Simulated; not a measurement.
Molecular dynamics of C₂H₇BGeO (part 1 of 5)

System: C₂H₇BGeO.
Method: RKS PBE/def2-SVP.

It belongs to a series of runs on one base structure; here: dynamics from the highest image of the converged band. Figures and captions count atoms from 1; the log counts them from 0 in places.

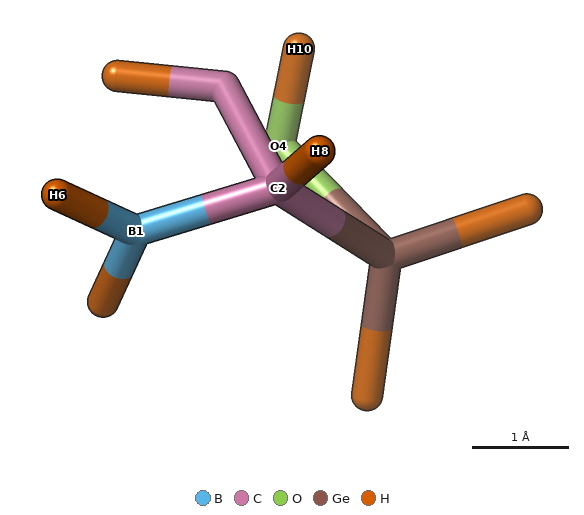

The structure as given in the input (stick view, seen at a tilt; atoms are numbered from 1 in the order of the input). Sticks mark near contacts.

Input file:
```yaml
crystal:
  periodic: [false, false, false]
  atoms:
    - { symbol: B, position_ang: [-1.176988, 0.930408, -0.338557] }
    - { symbol: C, position_ang: [-0.708847, -0.236356, 0.578944] }
    - { symbol: C, position_ang: [0.446212, 0.764615, 0.715985] }
    - { symbol: O, position_ang: [1.581668, 0.076641, -0.37272] }
    - { symbol: Ge, position_ang: [0.45787, -1.480745, -0.356859] }
    - { symbol: H, position_ang: [-1.917774, 1.782105, 0.122856] }
    - { symbol: H, position_ang: [-0.835499, 0.986404, -1.507759] }
    - { symbol: H, position_ang: [-1.217325, -0.529506, 1.514153] }
    - { symbol: H, position_ang: [0.304568, 1.828228, 0.379261] }
    - { symbol: H, position_ang: [1.755314, 0.28846, 0.709936] }
    - { symbol: H, position_ang: [1.220924, -2.595992, 0.412432] }
    - { symbol: H, position_ang: [0.166677, -1.869364, -1.823772] }
basis:
  gaussian: { orbitals: def2-SVP }
hamiltonian:
  xc: pbe
md:
  timestep: 0.5
  n_steps: 200
  ensemble: nve
  temperature: 100.0
  initial_velocities: maxwell_boltzmann
  seed: 6172
```

Launched with:
```bash
dft run input.yaml --threads 2 --pin off --max-ram 3072MiB --backend cpu --events-out ev --progress --plain --runs-dir out
```

The program's output:
```
Engine: dft, x86_64-unknown-linux-gnu
Functional definition: PBE
  parameter kappa = 0.804
  parameter beta = 0.06672455060314922
  exchange = pbe_x(kappa = kappa, mu = beta*pi^2/3)
  correlation = pbe_c(beta = beta)
1370 factors; their error is unknown
mean field evaluation 1: about -61389.8802 eV, gradient 6.4e1 eV
mean field evaluation 2: about -61351.5004 eV, gradient 1.3e2 eV
mean field evaluation 4: about -61399.1782 eV, gradient 1.6e1 eV
mean field evaluation 8: about -61399.7606 eV, gradient 3.4e-1 eV
mean field evaluation 16: about -61399.6888 eV, gradient 1.6e-3 eV
mean field -61399.68881269 eV, -2256.3969456625 hartree, gradient 5.0e-5 eV, S^2 0.000000; 0 other end points of the search recorded, 0 dependent functions left out
the calculation of the forces begins
reference -61399.68885074 eV, -2256.3969470610 hartree; 32, 32 occupied and 91, 91 virtual orbitals, 1370 factors
md step     0: t =     0.00 fs  T =   100.0 K  F+E_penalty+E_count = -61399.68881269 eV  E_kin = 0.129260 eV  conserved = -61399.55955269 eV  (30 SCF iters)
these checks for a lower state are left out or cut short: starts, cluster_reference, orbital_swaps, neighbouring_geometries, increment
1370 factors; their error is unknown
mean field -61399.68630610 eV, -2256.3968535469 hartree, gradient 1.0e-5 eV, S^2 0.000000; 0 other end points of the search recorded, 0 dependent functions left out
the calculation of the forces begins
reference -61399.68634416 eV, -2256.3968549459 hartree; 32, 32 occupied and 91, 91 virtual orbitals, 1370 factors
md step     1: t =     0.50 fs  T =    98.1 K  F+E_penalty+E_count = -61399.68630610 eV  E_kin = 0.126814 eV  conserved = -61399.55949179 eV  (34 SCF iters)
[... from here on the SCF iterations and repeated set-up lines of each step are left out, up to the last step ...]
md step     2: t =     1.00 fs  T =    93.1 K  F+E_penalty+E_count = -61399.67974462 eV  E_kin = 0.120372 eV  conserved = -61399.55937264 eV  (34 SCF iters)
md step     3: t =     1.50 fs  T =    86.4 K  F+E_penalty+E_count = -61399.67094083 eV  E_kin = 0.111713 eV  conserved = -61399.55922760 eV  (34 SCF iters)
md step     4: t =     2.00 fs  T =    79.7 K  F+E_penalty+E_count = -61399.66214444 eV  E_kin = 0.103056 eV  conserved = -61399.55908876 eV  (34 SCF iters)
md step     5: t =     2.50 fs  T =    74.7 K  F+E_penalty+E_count = -61399.65552182 eV  E_kin = 0.096538 eV  conserved = -61399.55898344 eV  (35 SCF iters)
md step     6: t =     3.00 fs  T =    72.6 K  F+E_penalty+E_count = -61399.65273077 eV  E_kin = 0.093803 eV  conserved = -61399.55892734 eV  (34 SCF iters)
md step     7: t =     3.50 fs  T =    74.1 K  F+E_penalty+E_count = -61399.65465823 eV  E_kin = 0.095733 eV  conserved = -61399.55892531 eV  (33 SCF iters)
md step     8: t =     4.00 fs  T =    79.2 K  F+E_penalty+E_count = -61399.66133722 eV  E_kin = 0.102366 eV  conserved = -61399.55897120 eV  (33 SCF iters)
md step     9: t =     4.50 fs  T =    87.4 K  F+E_penalty+E_count = -61399.67204887 eV  E_kin = 0.113001 eV  conserved = -61399.55904821 eV  (33 SCF iters)
md step    10: t =     5.00 fs  T =    97.8 K  F+E_penalty+E_count = -61399.68559947 eV  E_kin = 0.126469 eV  conserved = -61399.55913002 eV  (33 SCF iters)
md step    11: t =     5.50 fs  T =   109.5 K  F+E_penalty+E_count = -61399.70074897 eV  E_kin = 0.141566 eV  conserved = -61399.55918342 eV  (33 SCF iters)
md step    12: t =     6.00 fs  T =   121.9 K  F+E_penalty+E_count = -61399.71674248 eV  E_kin = 0.157568 eV  conserved = -61399.55917426 eV  (32 SCF iters)
md step    13: t =     6.50 fs  T =   135.2 K  F+E_penalty+E_count = -61399.73384831 eV  E_kin = 0.174771 eV  conserved = -61399.55907722 eV  (33 SCF iters)
md step    14: t =     7.00 fs  T =   150.7 K  F+E_penalty+E_count = -61399.75374529 eV  E_kin = 0.194857 eV  conserved = -61399.55888818 eV  (32 SCF iters)
md step    15: t =     7.50 fs  T =   170.9 K  F+E_penalty+E_count = -61399.77956704 eV  E_kin = 0.220932 eV  conserved = -61399.55863536 eV  (33 SCF iters)
md step    16: t =     8.00 fs  T =   198.9 K  F+E_penalty+E_count = -61399.81546218 eV  E_kin = 0.257085 eV  conserved = -61399.55837700 eV  (33 SCF iters)
md step    17: t =     8.50 fs  T =   237.9 K  F+E_penalty+E_count = -61399.86572071 eV  E_kin = 0.307541 eV  conserved = -61399.55817955 eV  (32 SCF iters)
md step    18: t =     9.00 fs  T =   290.6 K  F+E_penalty+E_count = -61399.93377991 eV  E_kin = 0.375690 eV  conserved = -61399.55808954 eV  (31 SCF iters)
md step    19: t =     9.50 fs  T =   358.5 K  F+E_penalty+E_count = -61400.02155403 eV  E_kin = 0.463447 eV  conserved = -61399.55810697 eV  (31 SCF iters)
md step    20: t =    10.00 fs  T =   441.9 K  F+E_penalty+E_count = -61400.12943356 eV  E_kin = 0.571245 eV  conserved = -61399.55818839 eV  (30 SCF iters)
md step    21: t =    10.50 fs  T =   540.5 K  F+E_penalty+E_count = -61400.25690544 eV  E_kin = 0.698628 eV  conserved = -61399.55827717 eV  (30 SCF iters)
md step    22: t =    11.00 fs  T =   653.7 K  F+E_penalty+E_count = -61400.40333324 eV  E_kin = 0.844981 eV  conserved = -61399.55835250 eV  (31 SCF iters)
md step    23: t =    11.50 fs  T =   781.2 K  F+E_penalty+E_count = -61400.56819906 eV  E_kin = 1.009722 eV  conserved = -61399.55847749 eV  (30 SCF iters)
md step    24: t =    12.00 fs  T =   921.7 K  F+E_penalty+E_count = -61400.75020841 eV  E_kin = 1.191408 eV  conserved = -61399.55880059 eV  (31 SCF iters)
md step    25: t =    12.50 fs  T =  1072.2 K  F+E_penalty+E_count = -61400.94535236 eV  E_kin = 1.385884 eV  conserved = -61399.55946874 eV  (29 SCF iters)
md step    26: t =    13.00 fs  T =  1225.9 K  F+E_penalty+E_count = -61401.14512864 eV  E_kin = 1.584625 eV  conserved = -61399.56050318 eV  (29 SCF iters)
md step    27: t =    13.50 fs  T =  1373.1 K  F+E_penalty+E_count = -61401.33653875 eV  E_kin = 1.774809 eV  conserved = -61399.56172960 eV  (30 SCF iters)
md step    28: t =    14.00 fs  T =  1502.2 K  F+E_penalty+E_count = -61401.50458333 eV  E_kin = 1.941736 eV  conserved = -61399.56284780 eV  (30 SCF iters)
md step    29: t =    14.50 fs  T =  1603.4 K  F+E_penalty+E_count = -61401.63613425 eV  E_kin = 2.072520 eV  conserved = -61399.56361381 eV  (29 SCF iters)
md step    30: t =    15.00 fs  T =  1670.4 K  F+E_penalty+E_count = -61401.72301030 eV  E_kin = 2.159095 eV  conserved = -61399.56391495 eV  (31 SCF iters)
md step    31: t =    15.50 fs  T =  1701.5 K  F+E_penalty+E_count = -61401.76312487 eV  E_kin = 2.199319 eV  conserved = -61399.56380629 eV  (31 SCF iters)
md step    32: t =    16.00 fs  T =  1699.0 K  F+E_penalty+E_count = -61401.75959353 eV  E_kin = 2.196175 eV  conserved = -61399.56341818 eV  (31 SCF iters)
md step    33: t =    16.50 fs  T =  1667.9 K  F+E_penalty+E_count = -61401.71886319 eV  E_kin = 2.155970 eV  conserved = -61399.56289337 eV  (31 SCF iters)
md step    34: t =    17.00 fs  T =  1614.2 K  F+E_penalty+E_count = -61401.64879931 eV  E_kin = 2.086455 eV  conserved = -61399.56234413 eV  (31 SCF iters)
md step    35: t =    17.50 fs  T =  1543.7 K  F+E_penalty+E_count = -61401.55726141 eV  E_kin = 1.995430 eV  conserved = -61399.56183122 eV  (31 SCF iters)
md step    36: t =    18.00 fs  T =  1462.2 K  F+E_penalty+E_count = -61401.45137955 eV  E_kin = 1.890002 eV  conserved = -61399.56137723 eV  (31 SCF iters)
md step    37: t =    18.50 fs  T =  1374.3 K  F+E_penalty+E_count = -61401.33735435 eV  E_kin = 1.776372 eV  conserved = -61399.56098249 eV  (31 SCF iters)
md step    38: t =    19.00 fs  T =  1284.2 K  F+E_penalty+E_count = -61401.22053669 eV  E_kin = 1.659895 eV  conserved = -61399.56064211 eV  (31 SCF iters)
md step    39: t =    19.50 fs  T =  1195.4 K  F+E_penalty+E_count = -61401.10556515 eV  E_kin = 1.545213 eV  conserved = -61399.56035207 eV  (31 SCF iters)
md step    40: t =    20.00 fs  T =  1111.2 K  F+E_penalty+E_count = -61400.99643286 eV  E_kin = 1.436315 eV  conserved = -61399.56011798 eV  (31 SCF iters)
md step    41: t =    20.50 fs  T =  1033.9 K  F+E_penalty+E_count = -61400.89642453 eV  E_kin = 1.336479 eV  conserved = -61399.55994591 eV  (31 SCF iters)
md step    42: t =    21.00 fs  T =   965.6 K  F+E_penalty+E_count = -61400.80801806 eV  E_kin = 1.248181 eV  conserved = -61399.55983716 eV  (31 SCF iters)
md step    43: t =    21.50 fs  T =   907.5 K  F+E_penalty+E_count = -61400.73286415 eV  E_kin = 1.173083 eV  conserved = -61399.55978096 eV  (31 SCF iters)
md step    44: t =    22.00 fs  T =   860.4 K  F+E_penalty+E_count = -61400.67194113 eV  E_kin = 1.112185 eV  conserved = -61399.55975609 eV  (31 SCF iters)
md step    45: t =    22.50 fs  T =   824.8 K  F+E_penalty+E_count = -61400.62585156 eV  E_kin = 1.066104 eV  conserved = -61399.55974728 eV  (31 SCF iters)
md step    46: t =    23.00 fs  T =   800.9 K  F+E_penalty+E_count = -61400.59504184 eV  E_kin = 1.035275 eV  conserved = -61399.55976657 eV  (31 SCF iters)
md step    47: t =    23.50 fs  T =   788.9 K  F+E_penalty+E_count = -61400.57962296 eV  E_kin = 1.019746 eV  conserved = -61399.55987682 eV  (31 SCF iters)
md step    48: t =    24.00 fs  T =   787.7 K  F+E_penalty+E_count = -61400.57845508 eV  E_kin = 1.018240 eV  conserved = -61399.56021511 eV  (31 SCF iters)
md step    49: t =    24.50 fs  T =   793.9 K  F+E_penalty+E_count = -61400.58724178 eV  E_kin = 1.026249 eV  conserved = -61399.56099275 eV  (31 SCF iters)
md step    50: t =    25.00 fs  T =   799.4 K  F+E_penalty+E_count = -61400.59575815 eV  E_kin = 1.033330 eV  conserved = -61399.56242825 eV  (31 SCF iters)
md step    51: t =    25.50 fs  T =   789.9 K  F+E_penalty+E_count = -61400.58545912 eV  E_kin = 1.020961 eV  conserved = -61399.56449793 eV  (31 SCF iters)
md step    52: t =    26.00 fs  T =   746.5 K  F+E_penalty+E_count = -61400.53135382 eV  E_kin = 0.964936 eV  conserved = -61399.56641756 eV  (31 SCF iters)
md step    53: t =    26.50 fs  T =   657.1 K  F+E_penalty+E_count = -61400.41549060 eV  E_kin = 0.849367 eV  conserved = -61399.56612387 eV  (31 SCF iters)
md step    54: t =    27.00 fs  T =   538.3 K  F+E_penalty+E_count = -61400.25711242 eV  E_kin = 0.695838 eV  conserved = -61399.56127393 eV  (32 SCF iters)
md step    55: t =    27.50 fs  T =   454.6 K  F+E_penalty+E_count = -61400.14086375 eV  E_kin = 0.587555 eV  conserved = -61399.55330858 eV  (32 SCF iters)
md step    56: t =    28.00 fs  T =   492.9 K  F+E_penalty+E_count = -61400.18690983 eV  E_kin = 0.637068 eV  conserved = -61399.54984187 eV  (31 SCF iters)
md step    57: t =    28.50 fs  T =   686.6 K  F+E_penalty+E_count = -61400.44351132 eV  E_kin = 0.887523 eV  conserved = -61399.55598830 eV  (31 SCF iters)
md step    58: t =    29.00 fs  T =   971.5 K  F+E_penalty+E_count = -61400.82172079 eV  E_kin = 1.255802 eV  conserved = -61399.56591884 eV  (31 SCF iters)
md step    59: t =    29.50 fs  T =  1239.7 K  F+E_penalty+E_count = -61401.17400253 eV  E_kin = 1.602500 eV  conserved = -61399.57150231 eV  (31 SCF iters)
md step    60: t =    30.00 fs  T =  1420.5 K  F+E_penalty+E_count = -61401.40758750 eV  E_kin = 1.836121 eV  conserved = -61399.57146661 eV  (31 SCF iters)
md step    61: t =    30.50 fs  T =  1501.7 K  F+E_penalty+E_count = -61401.50986317 eV  E_kin = 1.941142 eV  conserved = -61399.56872092 eV  (31 SCF iters)
md step    62: t =    31.00 fs  T =  1505.3 K  F+E_penalty+E_count = -61401.51153029 eV  E_kin = 1.945782 eV  conserved = -61399.56574864 eV  (31 SCF iters)
md step    63: t =    31.50 fs  T =  1459.9 K  F+E_penalty+E_count = -61401.45059632 eV  E_kin = 1.887084 eV  conserved = -61399.56351194 eV  (30 SCF iters)
md step    64: t =    32.00 fs  T =  1388.5 K  F+E_penalty+E_count = -61401.35680564 eV  E_kin = 1.794758 eV  conserved = -61399.56204787 eV  (31 SCF iters)
md step    65: t =    32.50 fs  T =  1306.5 K  F+E_penalty+E_count = -61401.24983665 eV  E_kin = 1.688730 eV  conserved = -61399.56110667 eV  (31 SCF iters)
md step    66: t =    33.00 fs  T =  1223.8 K  F+E_penalty+E_count = -61401.14229706 eV  E_kin = 1.581838 eV  conserved = -61399.56045878 eV  (31 SCF iters)
md step    67: t =    33.50 fs  T =  1147.1 K  F+E_penalty+E_count = -61401.04278486 eV  E_kin = 1.482800 eV  conserved = -61399.55998505 eV  (31 SCF iters)
md step    68: t =    34.00 fs  T =  1081.4 K  F+E_penalty+E_count = -61400.95747930 eV  E_kin = 1.397811 eV  conserved = -61399.55966811 eV  (31 SCF iters)
md step    69: t =    34.50 fs  T =  1029.6 K  F+E_penalty+E_count = -61400.89033028 eV  E_kin = 1.330799 eV  conserved = -61399.55953105 eV  (31 SCF iters)
md step    70: t =    35.00 fs  T =   992.7 K  F+E_penalty+E_count = -61400.84270776 eV  E_kin = 1.283140 eV  conserved = -61399.55956753 eV  (31 SCF iters)
md step    71: t =    35.50 fs  T =   970.0 K  F+E_penalty+E_count = -61400.81350219 eV  E_kin = 1.253791 eV  conserved = -61399.55971097 eV  (31 SCF iters)
md step    72: t =    36.00 fs  T =   959.5 K  F+E_penalty+E_count = -61400.80013471 eV  E_kin = 1.240281 eV  conserved = -61399.55985351 eV  (31 SCF iters)
md step    73: t =    36.50 fs  T =   959.5 K  F+E_penalty+E_count = -61400.80017030 eV  E_kin = 1.240271 eV  conserved = -61399.55989937 eV  (31 SCF iters)
md step    74: t =    37.00 fs  T =   969.3 K  F+E_penalty+E_count = -61400.81277572 eV  E_kin = 1.252975 eV  conserved = -61399.55980095 eV  (31 SCF iters)
md step    75: t =    37.50 fs  T =   990.1 K  F+E_penalty+E_count = -61400.83943544 eV  E_kin = 1.279859 eV  conserved = -61399.55957602 eV  (31 SCF iters)
md step    76: t =    38.00 fs  T =  1024.6 K  F+E_penalty+E_count = -61400.88371452 eV  E_kin = 1.324415 eV  conserved = -61399.55929936 eV  (31 SCF iters)
md step    77: t =    38.50 fs  T =  1076.2 K  F+E_penalty+E_count = -61400.95014626 eV  E_kin = 1.391044 eV  conserved = -61399.55910196 eV  (31 SCF iters)
md step    78: t =    39.00 fs  T =  1147.3 K  F+E_penalty+E_count = -61401.04225350 eV  E_kin = 1.483055 eV  conserved = -61399.55919891 eV  (31 SCF iters)
md step    79: t =    39.50 fs  T =  1237.4 K  F+E_penalty+E_count = -61401.15939623 eV  E_kin = 1.599460 eV  conserved = -61399.55993583 eV  (31 SCF iters)
md step    80: t =    40.00 fs  T =  1338.4 K  F+E_penalty+E_count = -61401.29183676 eV  E_kin = 1.729987 eV  conserved = -61399.56184954 eV  (31 SCF iters)
md step    81: t =    40.50 fs  T =  1429.5 K  F+E_penalty+E_count = -61401.41342972 eV  E_kin = 1.847791 eV  conserved = -61399.56563830 eV  (32 SCF iters)
md step    82: t =    41.00 fs  T =  1470.9 K  F+E_penalty+E_count = -61401.47302561 eV  E_kin = 1.901292 eV  conserved = -61399.57173393 eV  (31 SCF iters)
md step    83: t =    41.50 fs  T =  1403.1 K  F+E_penalty+E_count = -61401.39233007 eV  E_kin = 1.813592 eV  conserved = -61399.57873787 eV  (31 SCF iters)
md step    84: t =    42.00 fs  T =  1170.9 K  F+E_penalty+E_count = -61401.09404243 eV  E_kin = 1.513443 eV  conserved = -61399.58059949 eV  (31 SCF iters)
md step    85: t =    42.50 fs  T =   794.1 K  F+E_penalty+E_count = -61400.59448649 eV  E_kin = 1.026468 eV  conserved = -61399.56801827 eV  (31 SCF iters)
md step    86: t =    43.00 fs  T =   443.1 K  F+E_penalty+E_count = -61400.11821179 eV  E_kin = 0.572747 eV  conserved = -61399.54546438 eV  (31 SCF iters)
md step    87: t =    43.50 fs  T =   354.4 K  F+E_penalty+E_count = -61399.99896227 eV  E_kin = 0.458122 eV  conserved = -61399.54084001 eV  (32 SCF iters)
md step    88: t =    44.00 fs  T =   573.6 K  F+E_penalty+E_count = -61400.30220459 eV  E_kin = 0.741484 eV  conserved = -61399.56072010 eV  (31 SCF iters)
md step    89: t =    44.50 fs  T =   900.3 K  F+E_penalty+E_count = -61400.74121619 eV  E_kin = 1.163779 eV  conserved = -61399.57743693 eV  (32 SCF iters)
md step    90: t =    45.00 fs  T =  1129.3 K  F+E_penalty+E_count = -61401.03863260 eV  E_kin = 1.459703 eV  conserved = -61399.57892924 eV  (31 SCF iters)
md step    91: t =    45.50 fs  T =  1201.1 K  F+E_penalty+E_count = -61401.12541662 eV  E_kin = 1.552579 eV  conserved = -61399.57283732 eV  (31 SCF iters)
md step    92: t =    46.00 fs  T =  1155.3 K  F+E_penalty+E_count = -61401.05989616 eV  E_kin = 1.493351 eV  conserved = -61399.56654470 eV  (31 SCF iters)
md step    93: t =    46.50 fs  T =  1050.4 K  F+E_penalty+E_count = -61400.92013867 eV  E_kin = 1.357752 eV  conserved = -61399.56238633 eV  (31 SCF iters)
md step    94: t =    47.00 fs  T =   929.4 K  F+E_penalty+E_count = -61400.76159619 eV  E_kin = 1.201406 eV  conserved = -61399.56019003 eV  (31 SCF iters)
md step    95: t =    47.50 fs  T =   816.3 K  F+E_penalty+E_count = -61400.61435014 eV  E_kin = 1.055118 eV  conserved = -61399.55923260 eV  (31 SCF iters)
md step    96: t =    48.00 fs  T =   721.5 K  F+E_penalty+E_count = -61400.49148720 eV  E_kin = 0.932587 eV  conserved = -61399.55889982 eV  (32 SCF iters)
md step    97: t =    48.50 fs  T =   648.7 K  F+E_penalty+E_count = -61400.39734241 eV  E_kin = 0.838541 eV  conserved = -61399.55880151 eV  (33 SCF iters)
md step    98: t =    49.00 fs  T =   599.0 K  F+E_penalty+E_count = -61400.33301497 eV  E_kin = 0.774278 eV  conserved = -61399.55873686 eV  (33 SCF iters)
md step    99: t =    49.50 fs  T =   573.0 K  F+E_penalty+E_count = -61400.29928226 eV  E_kin = 0.740650 eV  conserved = -61399.55863241 eV  (33 SCF iters)
md step   100: t =    50.00 fs  T =   571.9 K  F+E_penalty+E_count = -61400.29767778 eV  E_kin = 0.739191 eV  conserved = -61399.55848693 eV  (31 SCF iters)
md step   101: t =    50.50 fs  T =   597.4 K  F+E_penalty+E_count = -61400.33050272 eV  E_kin = 0.772172 eV  conserved = -61399.55833057 eV  (33 SCF iters)
md step   102: t =    51.00 fs  T =   651.5 K  F+E_penalty+E_count = -61400.40034963 eV  E_kin = 0.842143 eV  conserved = -61399.55820626 eV  (32 SCF iters)
md step   103: t =    51.50 fs  T =   735.9 K  F+E_penalty+E_count = -61400.50943764 eV  E_kin = 0.951276 eV  conserved = -61399.55816206 eV  (32 SCF iters)
md step   104: t =    52.00 fs  T =   851.5 K  F+E_penalty+E_count = -61400.65885336 eV  E_kin = 1.100593 eV  conserved = -61399.55826063 eV  (31 SCF iters)
md step   105: t =    52.50 fs  T =   997.2 K  F+E_penalty+E_count = -61400.84760736 eV  E_kin = 1.289016 eV  conserved = -61399.55859133 eV  (32 SCF iters)
md step   106: t =    53.00 fs  T =  1169.8 K  F+E_penalty+E_count = -61401.07131576 eV  E_kin = 1.512026 eV  conserved = -61399.55928965 eV  (32 SCF iters)
md step   107: t =    53.50 fs  T =  1361.3 K  F+E_penalty+E_count = -61401.32023856 eV  E_kin = 1.759681 eV  conserved = -61399.56055775 eV  (31 SCF iters)
md step   108: t =    54.00 fs  T =  1557.9 K  F+E_penalty+E_count = -61401.57644101 eV  E_kin = 2.013784 eV  conserved = -61399.56265659 eV  (31 SCF iters)
md step   109: t =    54.50 fs  T =  1736.4 K  F+E_penalty+E_count = -61401.81029068 eV  E_kin = 2.244489 eV  conserved = -61399.56580175 eV  (31 SCF iters)
md step   110: t =    55.00 fs  T =  1863.1 K  F+E_penalty+E_count = -61401.97807556 eV  E_kin = 2.408278 eV  conserved = -61399.56979719 eV  (31 SCF iters)
md step   111: t =    55.50 fs  T =  1897.8 K  F+E_penalty+E_count = -61402.02631493 eV  E_kin = 2.453042 eV  conserved = -61399.57327337 eV  (31 SCF iters)
```

The PBE/def2-SVP dynamics run behind this (12 atoms in its input) needed 9.3 min of wall time on 2 threads of AMD EPYC 7R13 (Zen 3), with a peak memory of 0.2 GiB. The host was shared, and the program was a development build.
